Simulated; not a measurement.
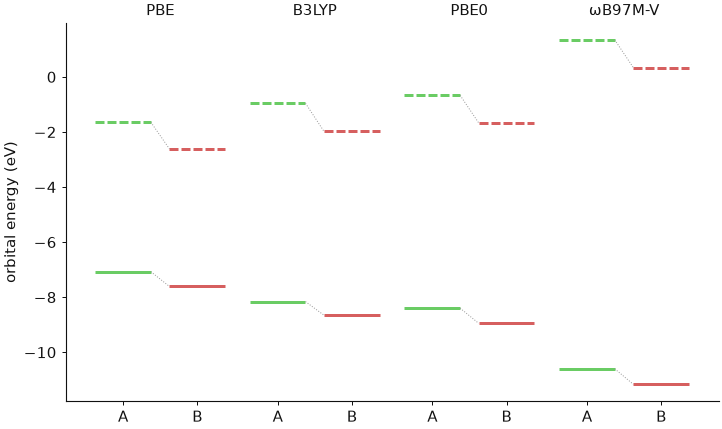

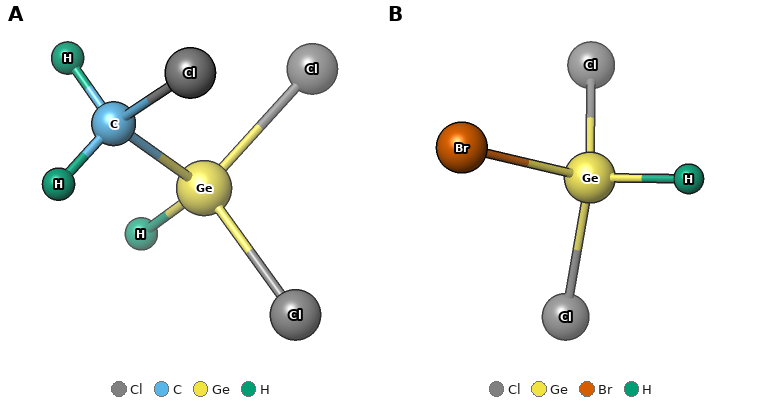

One change: A, CH₃Cl₃Ge (SMILES Cl[CH2][GeH]([Cl])[Cl]), becomes B, GeHBrCl₂ (SMILES [Cl][GeH]([Cl])[Br]). CH₂Cl (bound through C) on Ge is replaced by Br. HOMO (solid) and LUMO (dashed) computed in def2-TZVPP at PBE0-D4/def2-TZVP geometries, both minima by their frequencies, gas phase. Empty levels above zero depend strongly on the basis.

### What does the change do to HOMO and LUMO?

PBE: the HOMO falls by 0.54 eV, the LUMO falls by 0.97 eV, and the separation goes from 5.43 to 5.00 eV. B3LYP: the HOMO falls by 0.50 eV, the LUMO falls by 1.03 eV, and the separation goes from 7.20 to 6.67 eV. PBE0: the HOMO falls by 0.55 eV, the LUMO falls by 1.00 eV, and the separation goes from 7.73 to 7.28 eV. ωB97M-V: the HOMO falls by 0.56 eV, the LUMO falls by 1.01 eV, and the separation goes from 11.95 to 11.50 eV.

### Do the functionals agree on the effect?

They agree on the direction for both levels; the HOMO shift lies between −0.56 and −0.50 eV and the LUMO shift between −1.03 and −0.97 eV, while the separations themselves differ by up to 6.5 eV between functionals.

Known limits of this run: one conformer of each flexible molecule.
